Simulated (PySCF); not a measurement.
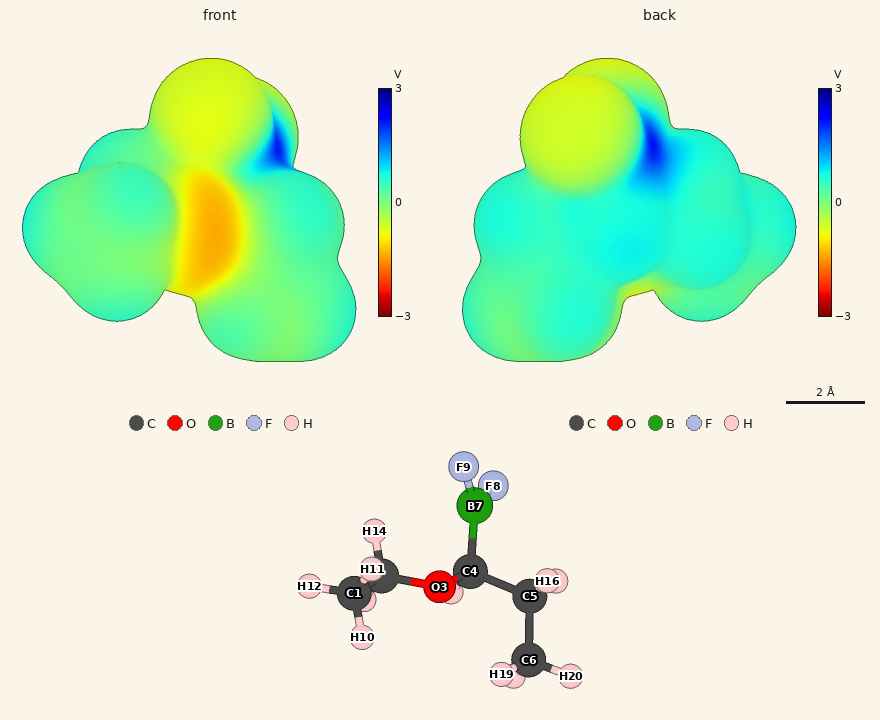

The picture shows: C$_{5}$H$_{11}$BF$_{2}$O (SMILES CCO[C@H](CC)B(F)F). The electrostatic potential painted on the density surface at 0.002 e/bohr³, seen from the front and from behind; the colour scale runs from red (negative) to blue (positive). The bare structure is drawn below in the same view.

Geometry: GFN2-xTB.

Theory: PySCF 2.14.0, PBE0/pcSseg-1, SCF density, gas phase, non-relativistic.

```xyz
20

C     2.7961   -0.1515   -0.8167
C     1.7475    0.0581    0.2634
O     0.4779    0.0737   -0.3473
C    -0.5961    0.2825    0.5603
C    -1.9075    0.0011   -0.2081
C    -2.0007   -1.4565   -0.6399
B    -0.6584    1.7489    1.1954
F    -1.4455    2.0120    2.2214
F    -0.0130    2.7995    0.7419
H     2.6041   -1.0829   -1.3417
H     2.7525    0.6646   -1.5320
H     3.7861   -0.1875   -0.3713
H     1.7917   -0.7552    1.0076
H     1.9289    1.0068    0.7917
H    -0.5240   -0.4680    1.3714
H    -1.9252    0.6452   -1.0877
H    -2.7509    0.2621    0.4335
H    -2.0338   -2.1123    0.2272
H    -1.1350   -1.7153   -1.2424
H    -2.8999   -1.6147   -1.2297
```

### Where is the surface potential most negative and most positive?

The most negative region (about −1.3 V) lies over O3, the most positive (about +2.0 V) over B7. O3 is a likely acceptor of a hydrogen bond.

Run time: the PBE0/pcSseg-1 NMR shielding run behind this (20 atoms in its input) took 53 s on one thread of Arm Neoverse V1, with a peak memory of 0.89 GiB. The host was shared, so the time is rough.
